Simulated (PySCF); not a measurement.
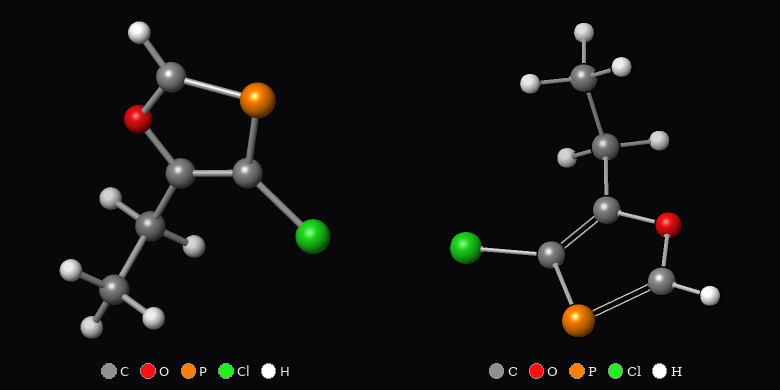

Two views of one molecule.

Computed geometry: GFN2-xTB optimisation. No frequency run is at hand to confirm it as a minimum.

Question: Give the formula.

Answer: C5H6ClOP, 14 atoms: 5 carbon, 6 hydrogen, 1 chlorine, 1 oxygen and 1 phosphorus.

Question: Name some functional groups or characteristic bonds that it holds.

Answer: Among them: C–Cl bond.

Question: Count the bonded pairs by element.

Answer: 6 C–H, 3 C–C, 2 C–O, 2 C–P, 1 C–Cl.

Question: Describe its rings.

Answer: Independent rings (smallest set): 1 of 5 members, 1 of them aromatic.

Question: Which point group does it belong to?

Answer: C1.

More results for the same structure follow; atom numbers are the same in all pictures, views and colours differ.

## Electronic properties

No frequency run is at hand to confirm it as a minimum. Method: B3LYP/pcJ-1, gas phase (PySCF 2.14.0).

Question: What is the dipole moment?

Answer: 1.89 D.

## Spin–spin coupling

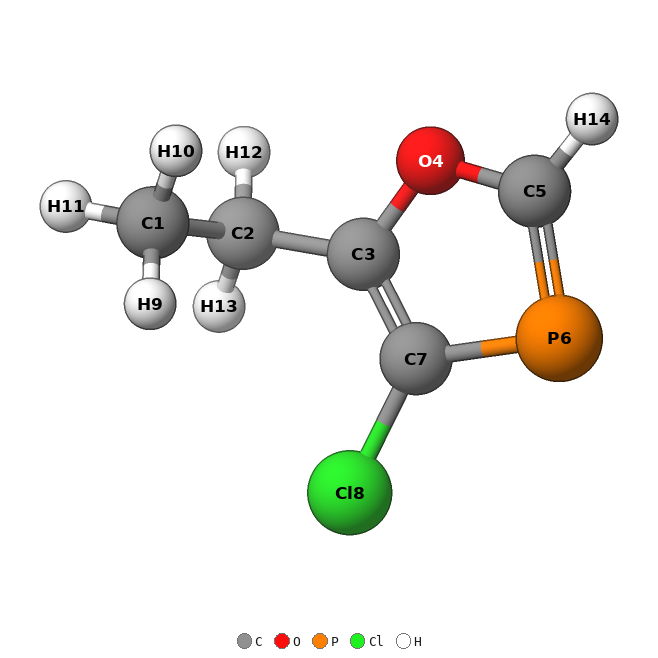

No frequency run is at hand to confirm it as a minimum. Properties computed with B3LYP/pcJ-1 indirect spin-spin coupling, non-relativistic, gas phase (PySCF 2.14.0). Isotopes: 13C, 1H, 17O, 31P.

Give the spin–spin coupling constants of these pairs, with the number of bonds between them: C5/P6, P6/C7, C3/P6, O4/P6, P6/H14.

| pair | bonds apart | J (Hz) |
| --- | --- | --- |
| C5, P6 | 1 | −71.8 |
| P6, C7 | 1 | −71.6 |
| C3, P6 | 2 | −6.4 |
| O4, P6 | 2 | 15.8 |
| P6, H14 | 2 | 47.3 |

## Quadrupole coupling

No frequency run is at hand to confirm it as a minimum. Electric field gradients from the ground-state density, B3LYP/pcJ-1 (PySCF 2.14.0), non-relativistic apart from any core potentials.

Give the largest field-gradient component, the quadrupole coupling constant and the asymmetry for 17O at O4 (Q = −25.6 mb), 35Cl at Cl8 (Q = −81.7 mb).

```csv
atom,V_zz (a.u.),e²qQ/h (MHz),η
O4,1.420,−8.54,0.08
Cl8,4.000,−76.8,0.04
```

The geometry is semi-empirical. Around P such bond lengths and angles can be off by a tenth of an ångström or more and by several degrees, and values that hang on the shape move with them.

Run time: the B3LYP/pcJ-1 indirect spin-spin coupling run behind this (14 atoms in its input) took 2 min of wall time on one thread (processor not recorded).
